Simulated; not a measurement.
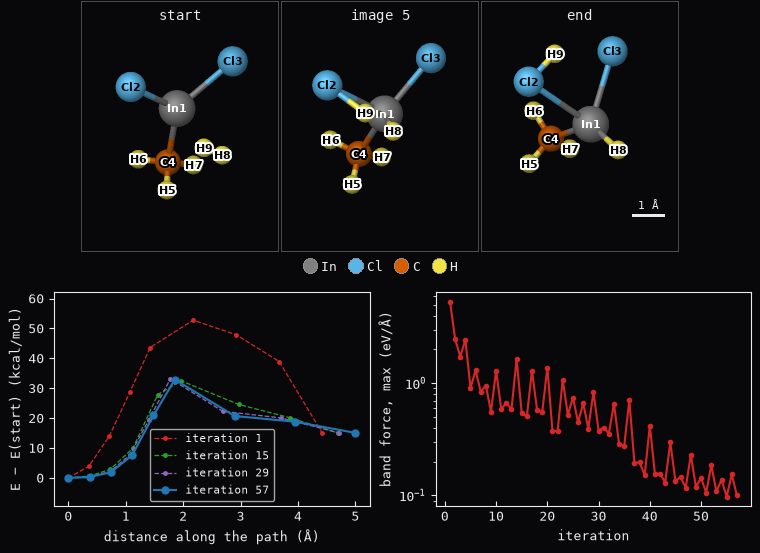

A search for the minimum-energy path of CH5Cl2In, made up at the start of CH$_{3}$Cl$_{2}$In and H₂ by the nudged elastic band. Images are numbered from 0 (start) to 8 (end). The plot follows the band through its iterations. Style: ball-and-stick. Shown from a free direction.

Theory: RKS BHLYP-D4/def2-SVP. Run with 7 movable images; climbing image from the first iteration; force threshold 0.05 eV/Å; iteration limit 57; optimiser L-BFGS; starting path through a guess of the saddle point.

> How did the profile develop, and is the result final?

The result isn't final. The band hadn't converged when the run stopped after 57 iterations. The largest component of the band force went from 5.3 to 0.1 eV/Å. The barrier read from it is provisional, though the highest image hardly moved in the last two iterations. The first iteration put the highest image at 52.8 kcal/mol. The highest point, image 5, lies 32.9 kcal/mol above the start and 17.8 kcal/mol above the end; the end is at +15.1 kcal/mol relative to the start.

Limits of the set-up: the start holds two separate molecules, 2.7 Å apart at their closest, whose relative position is a soft coordinate.

The run took 22 min on 2 threads of Intel(R) Xeon(R) Platinum 8259CL CPU @ 2.50GHz (Skylake/Cascade Lake), with other jobs on the host, peak memory 0.29 GiB.
